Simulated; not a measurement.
**Run report: AgIrSe2, single-point calculation (part 1 of 2)**

AgIrSe2 (R-3m, 4 atoms in the cell), computed with DFT PBE+U, scalar-relativistic, plane waves, PAW, Ueff = 4 eV on Ir atom 2 d, spin-polarised.

The structure was built on a prototype by a generator; it need not be a known phase. It belongs to a series of runs on one base structure; here: random orbitals: random, high filling. Figures and captions count atoms from 1; the log counts them from 0 in places.

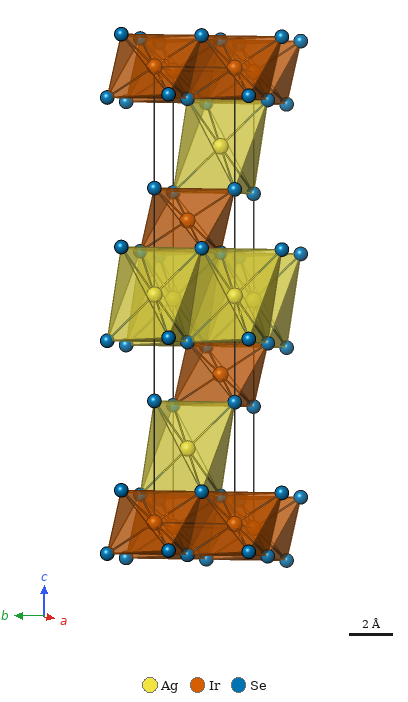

The structure (polyhedral view of the cell 3 times as large as that of the calculation, set on its symmetry axes, seen at an oblique angle; polyhedra are completed across the faces of the cell).

### Key numbers

```json
{"quantity": "outcome", "value": "converged"}
{"quantity": "space group (tolerance 0.01 Å)", "value": "R-3m (166)"}
{"quantity": "electrons treated", "value": "68"}
{"quantity": "free energy", "value": "−30461.2025 eV"}
{"quantity": "Fermi energy", "value": "9.920 eV"}
{"quantity": "gap on the k-point mesh", "value": "0.59 eV"}
{"quantity": "net moment of the cell", "value": "0.00 μB"}
{"quantity": "integrated absolute moment", "value": "0.00 μB"}
{"quantity": "pressure", "value": "−11.77 GPa"}
{"quantity": "largest force (length of the vector)", "value": "1.191 eV/Å"}
{"quantity": "hardware", "value": "2 threads of Arm Neoverse N1, 16 GiB of memory available, shared host"}
{"quantity": "wall time", "value": "2.3 min (CPU time 4.5 min)"}
{"quantity": "peak memory", "value": "1.1 GiB"}
```

### Remarks

Warnings of the run: some starting moments were not kept; the typed occupations were not kept; the occupation matrices lower the symmetry. Spin–orbit coupling is left out, which matters for Ir. The cell is under a tension of 11.8 GPa at this level, so it is not at its equilibrium volume.

### Input
```yaml
crystal:
  lattice:
    - [1.96865963, 1.13660616, 7.14698568]
    - [-1.96865963, 1.13660616, 7.14698568]
    - [0.0, -2.27321233, 7.14698568]
  atoms:
    - { symbol: Ag, position: [0.5, 0.5, 0.5] }
    - { symbol: Ir, position: [0.0, 0.0, 0.0], spin: 4.0 }
    - { symbol: Se, position: [0.2667, 0.2667, 0.2667] }
    - { symbol: Se, position: [0.7333, 0.7333, 0.7333] }
basis:
  ecutwfc: 420
  ecutrho_ratio: 4
kpoints:
  mp_grid: { grid: [6, 6, 6] }
hamiltonian:
  xc: pbe
  hubbard:
    sites:
      - { site: 1, l: d, u_eff: 4.0, starting_ns: [{ spin: up, occupation_matrix: s1up }, { spin: down, occupation_matrix: s1down }] }
    occupation_matrices:
      s1up:
        matrix:
          - [0.97, 0.0, 0.0, 0.0, 0.0]
          - [0.0, 0.97, 0.0, 0.0, 0.0]
          - [0.0, 0.0, 0.97, 0.0, 0.0]
          - [0.0, 0.0, 0.0, 0.97, 0.0]
          - [0.0, 0.0, 0.0, 0.0, 0.97]
      s1down:
        matrix:
          - [0.02235, -0.02589, -0.01836, 0.03059, 0.01694]
          - [-0.02589, 0.30476, 0.20192, -0.33653, -0.18639]
          - [-0.01836, 0.20192, 0.16318, -0.23863, -0.13216]
          - [0.03059, -0.33653, -0.23863, 0.41772, 0.22027]
          - [0.01694, -0.18639, -0.13216, 0.22027, 0.142]
    ns_hold: { iters: 5 }
scf:
  occupations: { method: gaussian, width: 0.05 }
  lower_state_search: "off"
  max_iter: 150
output:
  forces: true
  stress: true
  eigenvalues: true
  populations: true
  hubbard: { sites: [{ site: 1, l: d }] }
  write_density: true
  write_potential: true
  elf: true
  volumetric_format: npy
magnetization:
  spin_polarized: true
```

Run as:
```bash
dft run input.yaml --threads 2 --pin off --max-ram 3072MiB --backend cpu --events-out ev --progress --plain --runs-dir out
```

### The program's output
```
Warning: crystal.symmetry: narrowed to the stabiliser of the occupation matrices — unitary ops 12 → 2; lowered by the specified shell (site 1, l: d); largest admitted image defect 4.4e-16, smallest excluded 3.0e-1 — at a splitting's scale: the group the occupation matrices' own texture admits
basis.fft_grid_basis auto: the FFT boxes are laid along the combinations [[1, -1, 0], [0, 1, 0], [0, -1, 1]] of the cell's own vectors, 3.937, 7.500 and 3.937 Å long. The dense box has 27×54×27 points. Along the cell's own vectors, as sized, it would have 54×54×54, 4.00 times as many. Of the 12 symmetry operations that the crystal satisfies within crystal.symmetry.tolerance (time reversal apart; of a slab, those that keep its plane) the dense box along the cell's own vectors carries 12, and the one as laid loses 8 of those. basis.fft_grid_basis: typed keeps the cell's own vectors: state it where this run's energies or levels are differenced outside the engine with another run's, or held beside a run that keeps those vectors. Those combinations have planes normal to reciprocal vector 3, as the cell's own vectors have. Each planar average written beside output.write_density, output.write_potential has a row for each plane of the box: 27. The volumetric files lie along those combinations, not along the cell's own vectors: a cube or XSF file states them, and fields.json those of NumPy files.
Ag: projections on atomic orbitals take those of the free atom [Ar 3d10] 4s2 4p6 4d10 5s1, of charge +0.00 (hamiltonian.pseudopotentials.projection_atoms); the dataset's partial waves leave at most 1.2e-5 of an orbital's norm unspanned inside its sphere
Ir: projections on atomic orbitals take those of the free atom [Kr 4d10 4f14] 5s2 5p6 5d7 6s2, of charge +0.00 (hamiltonian.pseudopotentials.projection_atoms); the dataset's partial waves leave at most 8.4e-5 of an orbital's norm unspanned inside its sphere
Se: projections on atomic orbitals take those of the free atom [Ar] 3d10 4s2 4p4, of charge +0.00 (hamiltonian.pseudopotentials.projection_atoms); the dataset's partial waves leave at most 2.3e-6 of an orbital's norm unspanned inside its sphere
Engine: dft, aarch64-unknown-linux-gnu
Pseudopotentials: kind: paw
Pseudopotential: Ag, paw, valence charge 19, recommended cutoff 420 eV (normal), Ag.paw
Pseudopotential: Ir, paw, valence charge 17, recommended cutoff 420 eV (normal), Ir.paw
Pseudopotential: Se, paw, valence charge 16, recommended cutoff 420 eV (normal), Se.paw
Functional definition: PBE
  parameter kappa = 0.804
  parameter beta = 0.06672455060314922
  exchange = pbe_x(kappa = kappa, mu = beta*pi^2/3)
  correlation = pbe_c(beta = beta)
Crystal: 4 atoms, lattice volume = 95.952 Å³
Basis set: ecut = 420 eV, 1913 PW (Γ), FFT grids on a1−a2, a2, −a2+a3, exchange–correlation on 54×108×54 points (8 copies of the dense FFT grid, shifted against one another)
Bands: 44, of which v1, the nominal top of the filled ones, is band 34 counted from 1 (33 counted from 0)
Symmetry: 2 space group operations
k-points: 112 of 216
Non-local potential: Ag, projectors of the file, l = 0: 3, l = 1: 2, l = 2: 2, l = 3: 1
Non-local potential: Ir, projectors of the file, l = 0: 3, l = 1: 2, l = 2: 2, l = 3: 1
Non-local potential: Se, projectors of the file, l = 0: 2, l = 1: 2, l = 2: 3, l = 3: 1
PAW form: soft (Blöchl's): semilocal exchange-correlation on the pseudo side does not see the compensation charge
PAW one-centre angular grid: Ag, 590 points (default); XC on 64 Gauss nodes
PAW one-centre angular grid: Ir, 590 points (default); XC on 64 Gauss nodes
PAW one-centre angular grid: Se, 590 points (default); XC on 64 Gauss nodes
Initial density: superposition of atomic densities (chi_scale 0.1, normalization cell, long waves kept (reshape's long-wave potential 0.25 eV rms))
Starting moments: Σ|m| = 4 μB on 1 of 4 sites
Initial wavefunctions: pseudopotential atomic-orbital guess
Functional: x = pbe(κ = 0.804, μ = 0.2195149727645171), c = pbe(β = 0.06672455060314922)
```
